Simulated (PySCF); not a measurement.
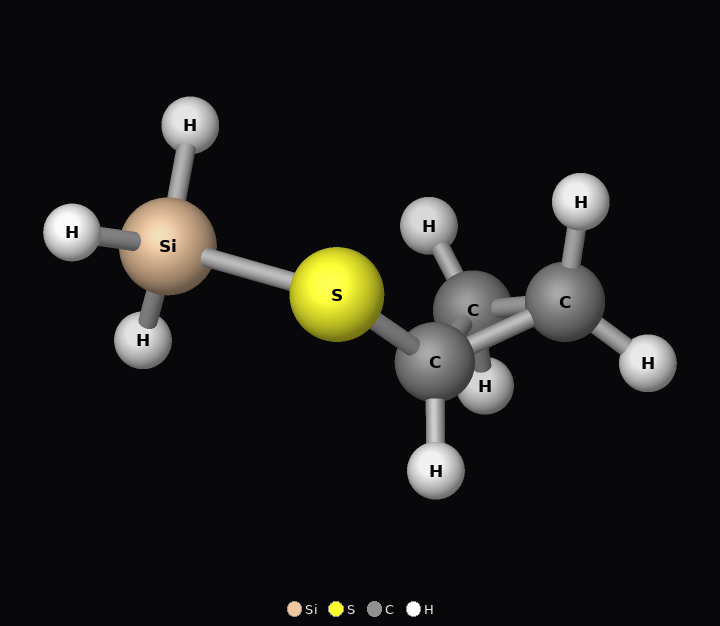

Geometry: a frame of a GFN2-xTB molecular-dynamics simulation, not a minimum. Level of theory: PBE0/def2-SVPD, gas phase (PySCF 2.14.0). Excitations: vertical, linear response.

Predict the main results.

The species is C3H8SSi (`[SiH3]SC1CC1`).
- dipole moment: 1.68 D
- HOMO energy (Kohn–Sham orbital): −6.71 eV
- LUMO energy (Kohn–Sham orbital): −0.02 eV
- HOMO–LUMO gap: 6.68 eV
- mean static polarisability: 83.7 bohr³
- lowest vertical singlet excitation: 5.25 eV
- its oscillator strength: 0.009
- brightest of the 5 lowest singlets: 6.65 eV
- its oscillator strength: 0.06

The TDDFT PBE0/def2-SVPD run behind this (13 atoms in its input) took 14 s of wall time on one thread of Arm Neoverse V1, with a peak memory of 0.74 GiB. The host was shared with other jobs.
